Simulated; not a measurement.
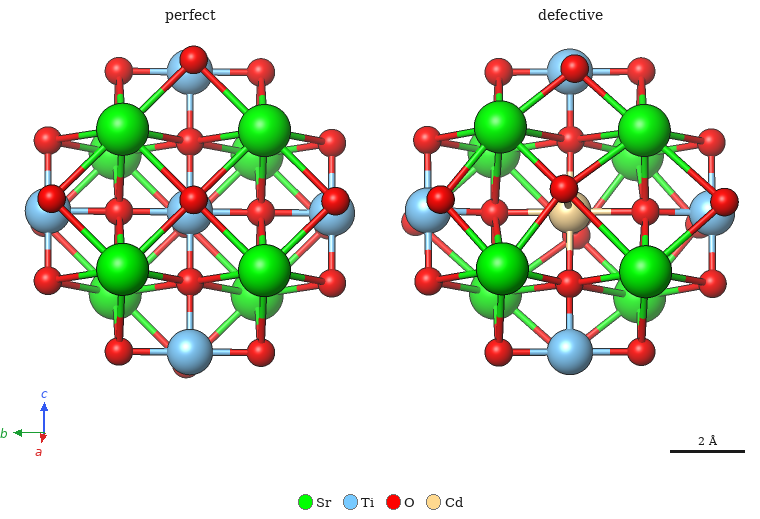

Left: perfect SrTiO3. Right: the same region with one point defect, after relaxing the atoms in a supercell of 40 sites. A ball-and-stick model of the atoms within 5.4 Å of one point, in a slice 5.0 Å thick across the line of sight, seen from a free direction.

These are results of DFT, PBEsol, PAW, plane waves, not measurements. Set-up: plane-wave cutoff 420 eV; k-point mesh 1 × 1 × 1; mesh shifted by (0.25, 0.25, 0.25); collinear spin. Fermi-Dirac smearing of 0.01 eV. A uniform background neutralises the charged cell. The axes drawn are those of the host's conventional cell.

Q: What kind of defect was made?

A: A titanium atom is replaced by cadmium.

The charge state of the cell is +1.

Q: What does the relaxation do around it?

A: In the host the Ti atom has 6 O at 1.95 Å; the Cd atom ends with 6 O at 2.08 to 2.09 Å. Of the host's atoms, an oxygen atom moves furthest from its site, by 0.43 Å. The cell's net moment is 3.00 μB.

Limits of the set-up: the periodic images lie only 7.8 Å apart, so the values are limited by the cell's size; the cell is charged, on a uniform background, and energies carry no finite-size correction.

Run time: the PBEsol relaxation behind this (40 atoms in its input) took 65 s on 7 threads of Arm Neoverse V2. Command: `dft run in.yaml --threads 7 --pin off --max-ram 13300MiB --runs-dir r --events-out ev --progress --plain`. The machine was shared with other jobs. The program was a development build.
